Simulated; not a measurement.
```cif
data_structure
_symmetry_space_group_name_H-M 'P 1'
_symmetry_Int_Tables_number 1
_cell_length_a 4.5804
_cell_length_b 4.5804
_cell_length_c 4.5804
_cell_angle_alpha 90.000
_cell_angle_beta 90.000
_cell_angle_gamma 90.000
_cell_volume 96.09
loop_
_atom_site_label
_atom_site_type_symbol
_atom_site_fract_x
_atom_site_fract_y
_atom_site_fract_z
_atom_site_occupancy
Ce1 Ce 0.00000 0.50000 0.50000 1
Ce2 Ce 0.50000 0.50000 0.00000 1
Ce3 Ce 0.50000 0.00000 0.50000 1
Si1 Si 0.00000 0.00000 0.00000 1
```

Space group Pm-3m; started from the antiAuCu3 prototype, which need not be the ambient phase; the SCF solution may not be the lowest one; no Hubbard U on the f states and no spin–orbit coupling; spin-polarised.

These are results of DFT PBE, scalar-relativistic, plane waves, PAW, not measurements.

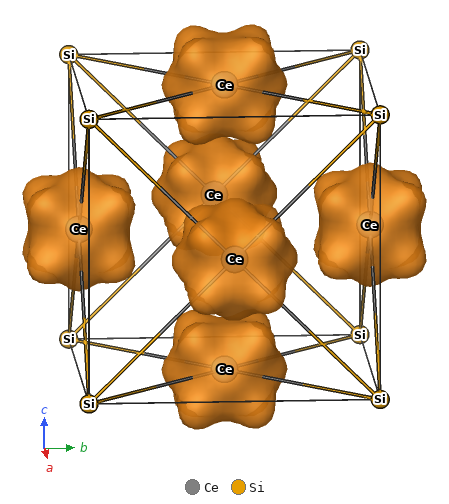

Ce3Si. Isosurface of the magnetisation density (up minus down) at +0.03 e/Å³ (orange), seen at an oblique angle. Sticks mark near contacts.

The density is the valence pseudo-density of a PAW calculation; it isn't the true density close to the nuclei.

### Which atoms carry the moments, and with what signs?

The largest spin moments sit on Ce: +0.6 μB (×3) in one cell of 4 atoms: parallel main moments (a ferromagnetic arrangement) in this solution. The cell of the calculation (4 atoms) carries 1.9 μB of net spin moment.

Run time: the run behind this (4 atoms in its input, 2 SCF iterations) took 48 s of wall time on 2 threads of Arm Neoverse V2, with a peak memory of 0.79 GiB. Launch command: `dft run input.yaml --threads 2 --pin off --max-ram 2662MiB --backend cpu --events-out ev --progress --plain --runs-dir out`. The host was shared, so the time is rough. The program was a development build.
